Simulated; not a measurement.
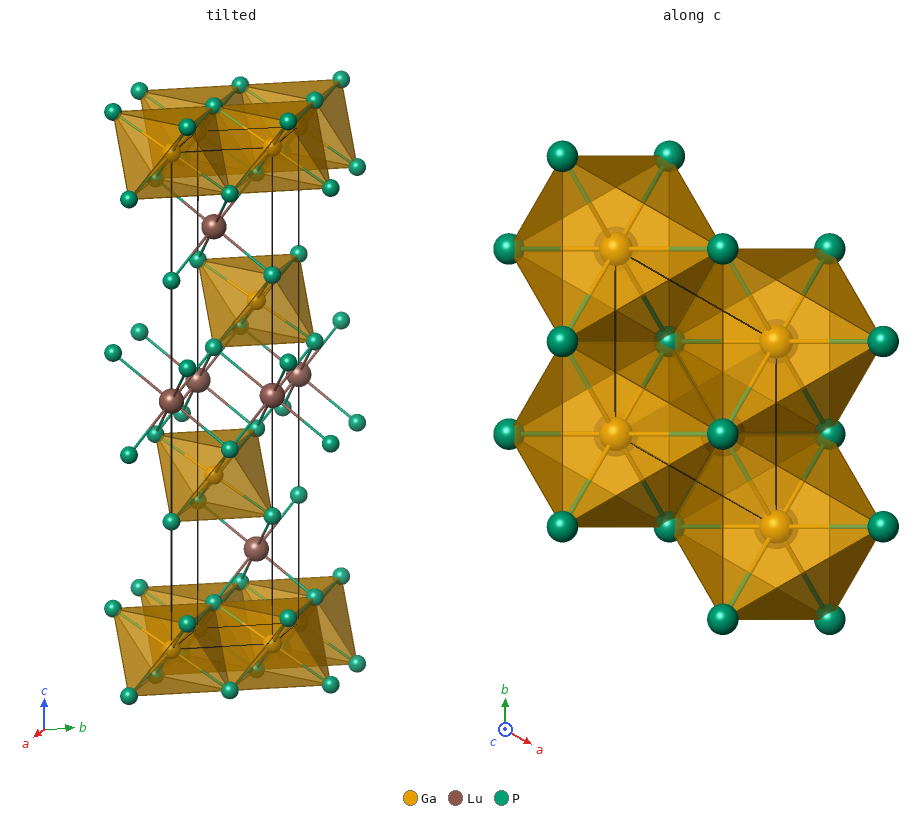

A polyhedral rendering, viewed slightly off an axis and along the c axis. The conventional unit cell is outlined; an atom on or near a face, edge or corner is repeated at each equivalent position. Some atoms of the next cells are drawn as well.

LuGaP2, space group R-3m (No. 166), a = 3.791 Å, b = 3.791 Å, c = 18.407 Å, α = 90.00°, β = 90.00°, γ = 120.00°. The model was built from a structure type filled with these elements by a generator (whether the compound takes this form wasn't checked). Earlier steps of the study, as a rule a relaxation of our own, may have changed the cell and positions, so they can lie some per cent off the listed ones. It went into a calculation with the program.

This one geometry was computed with an electronic-structure code (DFT, plane waves, PAW) at three levels of theory: PBE, PBE with spin-orbit coupling and r2SCAN. It was relaxed beforehand with r2SCAN.

**How does the band gap change with the level of theory?**

All levels give a metal.

**Collect the results in a table.**

| level | cutoff (eV) | k-mesh of the run's cell | gap (eV) | pressure (GPa) |
| --- | --- | --- | --- | --- |
| PBE | 420 | 8×8×8 | metal | 1.5 |
| PBE with spin-orbit coupling | 420 | 8×8×8 | metal | 1.3 |
| r2SCAN | 500 | 8×8×8 | metal | 0.0 |

Gaps are taken on the k-mesh, the band path or extra points of each run.

Cost: 3 timed runs behind this (inputs of 4 atoms) took 8.6 to 71 s of wall time each, on 2 threads of Arm Neoverse V1. For example: PBE band structure, 8.6 s; r2SCAN single point, 17 s. Launch command: `dft run input.yaml --threads 2 --pin off --max-ram 2211MiB --backend cpu --events-out ev --progress --plain --runs-dir out`. This isn't a like-for-like benchmark. The hosts were shared, so the times are rough. The program was a development build.
